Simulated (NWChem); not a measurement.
**Single-point calculation, with input and output: GeH$_{4}$O$_{2}$**

The run: single-point calculation of GeH$_{4}$O$_{2}$, multiplicity 3, SMILES [OH][GeH2][OH]. Method and program: PBE/cc-pVDZ, UKS (NWChem 7.3.0).

The run did not end well. The geometry is that of the parent species in another charge or spin state. The geometry comes from this level: PBE0-D4/def2-TZVP.

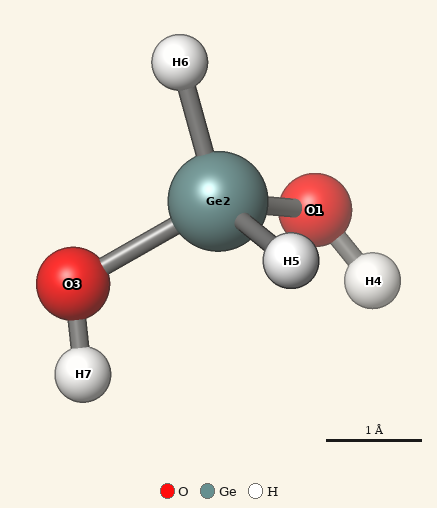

Figure 1. The structure as given in the input (ball-and-stick view, seen at a tilt; atoms are numbered from 1 in the order of the input). Sticks mark near contacts.

### Input
```
start mymol
title "GeH4O2"
memory stack 880 mb heap 220 mb global 1100 mb
geometry units angstrom noautosym nocenter noautoz
  O     -1.491300    -0.416000    -0.173900
  Ge     0.023500     0.377000     0.305300
  O      1.347400    -0.798900     0.400600
  H     -1.634900    -0.418700    -1.122100
  H      0.363400     1.460500    -0.739100
  H     -0.172500     0.863100     1.737300
  H      1.625600    -1.135200    -0.453800
end
basis "ao basis" spherical bse
  * library cc-pVDZ
end
dft
  xc xpbe96 cpbe96
  mult 3
  grid xfine
  convergence energy 1e-08
  iterations 100
  mulliken
end
task dft
```

Run on 1 thread of Intel Xeon (Granite Rapids), 32 GiB of memory available, shared host.

Command:
```bash
nwchem mymol.nw > mymol.out
```

### Log
```
Northwest Computational Chemistry Package (NWChem) 7.3.0
             --------------------------------------------------------

           Job information
           ---------------

    nwchem branch   = 7.3.0
    use scalapack   = T
    input           = mymol.nw
    prefix          = mymol.
    data base       = ./mymol.db
    status          = startup
    nproc           =        1

           Memory information
           ------------------

    heap     =     28835836 doubles =      220.0 Mbytes
    stack    =    115343361 doubles =      880.0 Mbytes
    global   =    144179200 doubles =     1100.0 Mbytes (distinct from heap & stack)
    total    =    288358397 doubles =     2200.0 Mbytes
    verify   = yes
    hardfail = no

           Directory information
           ---------------------

  0 permanent = .
  0 scratch   = .

                                NWChem Input Module
                                -------------------

                                      GeH4O2
                                      ------

 Scaling coordinates for geometry "geometry" by  1.889725989
 (inverse scale =  0.529177249)

                             Geometry "geometry" -> ""
                             -------------------------

 Output coordinates in angstroms (scale by  1.889725989 to convert to a.u.)

  No.       Tag          Charge          X              Y              Z
 ---- ---------------- ---------- -------------- -------------- --------------
    1 O                    8.0000    -1.49130000    -0.41600000    -0.17390000
    2 Ge                  32.0000     0.02350000     0.37700000     0.30530000
    3 O                    8.0000     1.34740000    -0.79890000     0.40060000
    4 H                    1.0000    -1.63490000    -0.41870000    -1.12210000
    5 H                    1.0000     0.36340000     1.46050000    -0.73910000
    6 H                    1.0000    -0.17250000     0.86310000     1.73730000
    7 H                    1.0000     1.62560000    -1.13520000    -0.45380000

      Atomic Mass
      -----------

      O                 15.994910
      Ge                73.921900
      H                  1.007825

 Effective nuclear repulsion energy (a.u.)     219.6795155065

            Nuclear Dipole moment (a.u.)
            ----------------------------
        X                 Y               Z
 ---------------- ---------------- ----------------
    -0.4112043751     5.8855515914    20.7973793673

            XYZ format geometry
            -------------------
     7
 geometry
 O                    -1.49130000    -0.41600000    -0.17390000
 Ge                    0.02350000     0.37700000     0.30530000
 O                     1.34740000    -0.79890000     0.40060000
 H                    -1.63490000    -0.41870000    -1.12210000
 H                     0.36340000     1.46050000    -0.73910000
 H                    -0.17250000     0.86310000     1.73730000
 H                     1.62560000    -1.13520000    -0.45380000

 ==============================================================================
                                internuclear distances
 ------------------------------------------------------------------------------
       center one      |      center two      | atomic units |  angstroms
 ------------------------------------------------------------------------------
    2 Ge               |   1 O                |     3.35558  |     1.77570
    3 O                |   2 Ge               |     3.35102  |     1.77328
    4 H                |   1 O                |     1.81228  |     0.95902
    5 H                |   2 Ge               |     2.91550  |     1.54281
    6 H                |   2 Ge               |     2.88165  |     1.52490
    7 H                |   3 O                |     1.81305  |     0.95942
 ------------------------------------------------------------------------------
                         number of included internuclear distances:          6
 ==============================================================================

 ==============================================================================
                                 internuclear angles
 ------------------------------------------------------------------------------
        center 1       |       center 2       |       center 3       |  degrees
 ------------------------------------------------------------------------------
    2 Ge               |   1 O                |   4 H                |   113.32
    1 O                |   2 Ge               |   3 O                |   110.81
    1 O                |   2 Ge               |   5 H                |   108.60
    1 O                |   2 Ge               |   6 H                |   106.63
    3 O                |   2 Ge               |   5 H                |   109.73
    3 O                |   2 Ge               |   6 H                |   104.88
    5 H                |   2 Ge               |   6 H                |   116.11
    2 Ge               |   3 O                |   7 H                |   113.64
 ------------------------------------------------------------------------------
                            number of included internuclear angles:          8
 ==============================================================================

 Summary of "ao basis" -> "" (spherical)
 ------------------------------------------------------------------------------
       Tag                 Description            Shells   Functions and Types
 ---------------- ------------------------------  ------  ---------------------
 *                          cc-pVDZ                   on all atoms

  pbe96 is a nonlocal functional; adding pw91lda local functional.

                                 NWChem DFT Module
                                 -----------------

                                      GeH4O2

                      Basis "ao basis" -> "ao basis" (spherical)
                      -----
  [basis functions not shown]

 Summary of "ao basis" -> "ao basis" (spherical)
 ------------------------------------------------------------------------------
       Tag                 Description            Shells   Functions and Types
 ---------------- ------------------------------  ------  ---------------------
 O                          cc-pVDZ                  6       14   3s2p1d
 Ge                         cc-pVDZ                 11       27   5s4p2d
 H                          cc-pVDZ                  3        5   2s1p

 Summary of "ao basis" -> "ao basis" (spherical)
 ------------------------------------------------------------------------------
       Tag                 Description            Shells   Functions and Types
 ---------------- ------------------------------  ------  ---------------------
 O                          cc-pVDZ                  6       14   3s2p1d
 Ge                         cc-pVDZ                 11       27   5s4p2d
 H                          cc-pVDZ                  3        5   2s1p

  Caching 1-el integrals
  itol2e modified to match energy
  convergence criterion.
  tol_rho modified to match energy
  convergence criterion.

            General Information
            -------------------
          SCF calculation type: DFT
          Wavefunction type:  spin polarized.
          No. of atoms     :     7
          No. of electrons :    52
           Alpha electrons :    27
            Beta electrons :    25
          Charge           :     0
          Spin multiplicity:     3
          Use of symmetry is: off; symmetry adaption is: off
          Maximum number of iterations: 100
          AO basis - number of functions:    75
                     number of shells:    35
          Convergence on energy requested:  1.00D-08
          Convergence on density requested:  1.00D-05
          Convergence on gradient requested:  5.00D-04

              XC Information
              --------------
          PerdewBurkeErnzerhof Exchange Functional  1.000
            Perdew 1991 LDA Correlation Functional  1.000 local
           PerdewBurkeErnz. Correlation Functional  1.000 non-local

             Grid Information
             ----------------
          Grid used for XC integration:  xfine
          Radial quadrature: Mura-Knowles
          Angular quadrature: Lebedev.
          Tag              B.-S. Rad. Rad. Pts. Rad. Cut. Ang. Pts.
          ---              ---------- --------- --------- ---------
          O                   0.60      100          10.0      1454
          Ge                  1.25      160           9.0      1454
          H                   0.35      100          10.0      1202
          Grid pruning is: on
          Number of quadrature shells:   760
          Spatial weights used:  Erf1

          Convergence Information
          -----------------------
          Convergence aids based upon iterative change in
          total energy or number of iterations.
          Levelshifting, if invoked, occurs when the
          HOMO/LUMO gap drops below (HL_TOL):  1.00D-02
          DIIS, if invoked, will attempt to extrapolate
          using up to (NFOCK): 10 stored Fock matrices.

                    Damping( 0%)  Levelshifting(0.5)       DIIS
                  --------------- ------------------- ---------------
          dE  on:    start            ASAP                start
          dE off:    2 iters        100 iters           100 iters

      Screening Tolerance Information
      -------------------------------
          Density screening/tol_rho:  1.00D-11
          AO Gaussian exp screening on grid/accAOfunc:  18
          CD Gaussian exp screening on grid/accCDfunc:  20
          XC Gaussian exp screening on grid/accXCfunc:  20
          Schwarz screening/accCoul:  1.00D-09

      Superposition of Atomic Density Guess
      -------------------------------------

 Sum of atomic energies:       -2226.80168718

      Non-variational initial energy
      ------------------------------

 Total energy =   -2227.514067
 1-e energy   =   -3539.791580
 2-e energy   =    1092.597998
 HOMO         =      -0.387024
 LUMO         =       0.042616

   Time after variat. SCF:      2.5

     ---------------------------------------------
      Total Density - Mulliken Population Analysis
     ---------------------------------------------

    Atom       Charge   Shell Charges
 -----------   ------   -------------------------------------------------------
    1 O    8     8.77   2.00  0.89  0.85  3.06  1.96  0.00
    2 Ge  32    31.13   2.00  2.00  2.01  0.82  0.46  6.00  6.00  0.89  0.76  9.95  0.23
    3 O    8     8.74   2.00  0.89  0.85  3.05  1.95  0.00
    4 H    1     0.86   0.55  0.25  0.07
    5 H    1     0.77   0.47  0.28  0.01
    6 H    1     0.87   0.55  0.31  0.01
    7 H    1     0.86   0.54  0.24  0.07

     --------------------------------------------
      Spin Density - Mulliken Population Analysis
     --------------------------------------------

    Atom       Charge   Shell Charges
 -----------   ------   -------------------------------------------------------
    1 O    8     0.10  -0.00  0.02 -0.03  0.09  0.02  0.00
    2 Ge  32     0.78  -0.00 -0.00  0.00  0.05  0.10  0.00 -0.00  0.21  0.37  0.00  0.03
    3 O    8     0.13  -0.00  0.02 -0.03  0.11  0.03  0.00
    4 H    1     0.19   0.02  0.17 -0.00
    5 H    1     0.38   0.23  0.15  0.00
    6 H    1     0.25   0.15  0.10  0.00
    7 H    1     0.18   0.02  0.16  0.00
   Time prior to 1st pass:      2.5

 Grid_pts file          = ./mymol.gridpts.0
 Record size in doubles =  12289        No. of grid_pts per rec  =   3070
 Max. records in memory =    397        Max. recs in file   = *********

           Memory utilization after 1st SCF pass:
           Heap Space remaining (MW):        0.00                  62
          Stack Space remaining (MW):      115.34           115342484

   convergence    iter        energy       DeltaE   RMS-Dens  Diis-err    time
 ---------------- ----- ----------------- --------- --------- ---------  ------
 d= 0,ls=0.0,diis     1  -2228.9283728903 -2.45D+03  5.83D-02  3.09D-01     8.1
                                                     2.51D-02  3.18D-01
 d= 0,ls=0.0,diis     2  -2227.2995330007  1.63D+00  5.34D-02  3.71D+00    13.6
                                                     2.00D-02  3.31D+00
 d= 0,ls=0.0,diis     3  -2229.0218542567 -1.72D+00  2.31D-02  2.09D-01    19.0
                                                     1.17D-02  1.63D-01
 d= 0,ls=0.0,diis     4  -2228.7193945272  3.02D-01  1.47D-02  7.99D-01    24.4
                                                     4.59D-03  6.02D-01
 d= 0,ls=0.5,diis     5  -2229.0561972219 -3.37D-01  6.15D-04  1.32D-01    29.9
                                                     3.42D-04  1.16D-01
  Resetting Diis
 d= 0,ls=0.5,diis     6  -2229.0730483600 -1.69D-02  9.35D-04  9.47D-02    35.4
                                                     5.32D-04  8.89D-02
 d= 0,ls=0.5,diis     7  -2229.0940097026 -2.10D-02  3.76D-03  5.37D-02    41.3
                                                     3.49D-03  5.53D-02
 d= 0,ls=0.5,diis     8  -2229.0952408844 -1.23D-03  1.85D-03  1.10D-01    47.1
                                                     1.08D-03  1.01D-01
 d= 0,ls=0.5,diis     9  -2229.1117658472 -1.65D-02  9.61D-04  5.33D-02    53.0
                                                     5.97D-04  5.09D-02
 d= 0,ls=0.5,diis    10  -2229.1217562168 -9.99D-03  6.57D-04  2.66D-02    58.8
                                                     4.41D-04  2.65D-02
 d= 0,ls=0.5,diis    11  -2229.1278575947 -6.10D-03  4.50D-04  1.24D-02    64.5
                                                     3.09D-04  1.31D-02
 d= 0,ls=0.5,diis    12  -2229.1307475009 -2.89D-03  3.56D-04  6.45D-03    70.3
                                                     2.36D-04  7.23D-03
 d= 0,ls=0.5,diis    13  -2229.1324629607 -1.72D-03  2.95D-04  3.32D-03    76.1
                                                     1.91D-04  4.00D-03
 d= 0,ls=0.5,diis    14  -2229.1334897384 -1.03D-03  2.49D-04  1.68D-03    81.9
                                                     1.63D-04  2.18D-03
 d= 0,ls=0.5,diis    15  -2229.1340859559 -5.96D-04  2.11D-04  9.06D-04    87.7
                                                     1.44D-04  1.26D-03
 d= 0,ls=0.5,diis    16  -2229.1344577987 -3.72D-04  1.86D-04  5.33D-04    93.5
                                                     1.32D-04  7.83D-04
 d= 0,ls=0.5,diis    17  -2229.1346915598 -2.34D-04  1.67D-04  3.92D-04    99.3
                                                     1.30D-04  5.63D-04
 d= 0,ls=0.5,diis    18  -2229.1349182372 -2.27D-04  1.43D-04  2.15D-04   105.1
                                                     1.21D-04  3.29D-04
 d= 0,ls=0.5,diis    19  -2229.1350723773 -1.54D-04  1.26D-04  1.45D-04   110.9
                                                     1.19D-04  2.29D-04
 d= 0,ls=0.5,diis    20  -2229.1352062866 -1.34D-04  1.09D-04  9.39D-05   116.7
                                                     1.14D-04  1.54D-04
 d= 0,ls=0.5,diis    21  -2229.1353197364 -1.13D-04  9.67D-05  6.00D-05   122.5
                                                     1.11D-04  1.09D-04
 d= 0,ls=0.5,diis    22  -2229.1354179998 -9.83D-05  8.46D-05  4.15D-05   128.3
                                                     1.09D-04  8.26D-05
 d= 0,ls=0.5,diis    23  -2229.1355075472 -8.95D-05  7.48D-05  2.95D-05   134.1
                                                     1.07D-04  6.64D-05
 d= 0,ls=0.5,diis    24  -2229.1355915451 -8.40D-05  6.65D-05  2.04D-05   140.0
                                                     1.05D-04  5.44D-05
 d= 0,ls=0.5,diis    25  -2229.1356714402 -7.99D-05  5.92D-05  1.40D-05   145.8
                                                     1.04D-04  4.54D-05
 d= 0,ls=0.5,diis    26  -2229.1357474131 -7.60D-05  5.59D-05  1.01D-05   151.8
                                                     1.04D-04  4.01D-05
 d= 0,ls=0.5,diis    27  -2229.1358204627 -7.30D-05  4.84D-05  1.35D-05   157.6
                                                     1.02D-04  3.65D-05
 d= 0,ls=0.5,diis    28  -2229.1358905383 -7.01D-05  4.13D-05  1.29D-05   163.5
                                                     9.90D-05  3.69D-05
 d= 0,ls=0.5,diis    29  -2229.1359600143 -6.95D-05  3.98D-05  5.37D-06   169.5
                                                     9.93D-05  3.48D-05
 d= 0,ls=0.5,diis    30  -2229.1360249098 -6.49D-05  3.23D-05  1.21D-05   175.4
                                                     9.70D-05  3.84D-05
 d= 0,ls=0.5,diis    31  -2229.1360915920 -6.67D-05  2.85D-05  6.10D-06   181.2
                                                     9.60D-05  3.62D-05
 d= 0,ls=0.5,diis    32  -2229.1361571174 -6.55D-05  7.67D-05  1.67D-06   187.1
                                                     1.07D-04  3.30D-05
 d= 0,ls=0.5,diis    33  -2229.1361932935 -3.62D-05  5.02D-05  9.76D-05   192.9
                                                     1.00D-04  8.56D-05
 d= 0,ls=0.5,diis    34  -2229.1362345236 -4.12D-05  3.99D-05  1.44D-04   198.8
                                                     9.69D-05  1.31D-04
 d= 0,ls=0.5,diis    35  -2229.1362817654 -4.72D-05  2.79D-05  1.64D-04   204.7
                                                     9.36D-05  1.62D-04
 d= 0,ls=0.5,diis    36  -2229.1363481370 -6.64D-05  2.41D-05  1.31D-04   210.5
                                                     9.27D-05  1.52D-04
 d= 0,ls=0.5,diis    37  -2229.1364049830 -5.68D-05  1.96D-05  1.31D-04   216.4
                                                     9.12D-05  1.56D-04
 d= 0,ls=0.5,diis    38  -2229.1364656183 -6.06D-05  2.28D-05  1.19D-04   222.2
                                                     9.00D-05  1.50D-04
 d= 0,ls=0.5,diis    39  -2229.1365224746 -5.69D-05  2.01D-05  1.18D-04   228.1
                                                     8.89D-05  1.48D-04
 d= 0,ls=0.5,diis    40  -2229.1365796185 -5.71D-05  2.12D-05  1.14D-04   234.1
                                                     8.84D-05  1.43D-04
 d= 0,ls=0.5,diis    41  -2229.1366333768 -5.38D-05  1.99D-05  1.18D-04   240.0
                                                     8.72D-05  1.43D-04
 d= 0,ls=0.5,diis    42  -2229.1366911544 -5.78D-05  1.99D-05  1.07D-04   245.8
                                                     8.57D-05  1.33D-04
 d= 0,ls=0.5,diis    43  -2229.1367475338 -5.64D-05  6.71D-05  9.58D-05   251.7
                                                     8.84D-05  1.24D-04
 d= 0,ls=0.5,diis    44  -2229.1367464550  1.08D-06  5.90D-05  2.35D-04   257.5
                                                     8.57D-05  2.23D-04
 d= 0,ls=0.5,diis    45  -2229.1367560901 -9.64D-06  4.54D-05  3.25D-04   263.4
                                                     8.20D-05  2.96D-04
 d= 0,ls=0.5,diis    46  -2229.1367932011 -3.71D-05  3.57D-05  3.30D-04   269.2
                                                     7.97D-05  3.16D-04
 d= 0,ls=0.5,diis    47  -2229.1368484077 -5.52D-05  3.77D-05  2.91D-04   275.1
                                                     7.89D-05  2.98D-04
 d= 0,ls=0.5,diis    48  -2229.1368848109 -3.64D-05  2.69D-05  3.11D-04   280.9
                                                     7.96D-05  3.11D-04
 d= 0,ls=0.5,diis    49  -2229.1369799209 -9.51D-05  4.12D-05  1.78D-04   286.8
                                                     7.77D-05  2.11D-04
 d= 0,ls=0.5,diis    50  -2229.1370015514 -2.16D-05  7.23D-05  2.46D-04   292.6
                                                     7.83D-05  2.48D-04
 d= 0,ls=0.5,diis    51  -2229.1369750939  2.65D-05  5.65D-05  4.20D-04   298.5
                                                     7.32D-05  3.74D-04
 d= 0,ls=0.5,diis    52  -2229.1369856178 -1.05D-05  4.09D-05  4.70D-04   304.4
                                                     7.16D-05  4.27D-04
 d= 0,ls=0.5,diis    53  -2229.1370827335 -9.71D-05  2.97D-05  2.94D-04   310.4
                                                     7.46D-05  3.13D-04
 d= 0,ls=0.5,diis    54  -2229.1371801262 -9.74D-05  1.98D-05  1.56D-04   316.3
                                                     7.12D-05  1.94D-04
 d= 0,ls=0.5,diis    55  -2229.1372306049 -5.05D-05  2.17D-05  1.38D-04   322.2
                                                     6.98D-05  1.67D-04
 d= 0,ls=0.5,diis    56  -2229.1372920998 -6.15D-05  5.58D-05  7.82D-05   328.0
                                                     6.83D-05  1.14D-04
 d= 0,ls=0.5,diis    57  -2229.1372983810 -6.28D-06  5.51D-05  1.56D-04   333.9
                                                     6.46D-05  1.65D-04
 d= 0,ls=0.5,diis    58  -2229.1373050708 -6.69D-06  4.49D-05  2.11D-04   339.7
                                                     6.18D-05  2.15D-04
 d= 0,ls=0.5,diis    59  -2229.1373309860 -2.59D-05  6.76D-05  2.11D-04   345.6
                                                     6.17D-05  2.22D-04
```

### What the run reported

| quantity | value |
| --- | --- |
| outcome | stopped at the time limit |
| basis functions | 75 |
| wall time | 5.8 min |
| peak memory | 0.13 GiB |

The run was cut off by its time limit, so the output is incomplete.
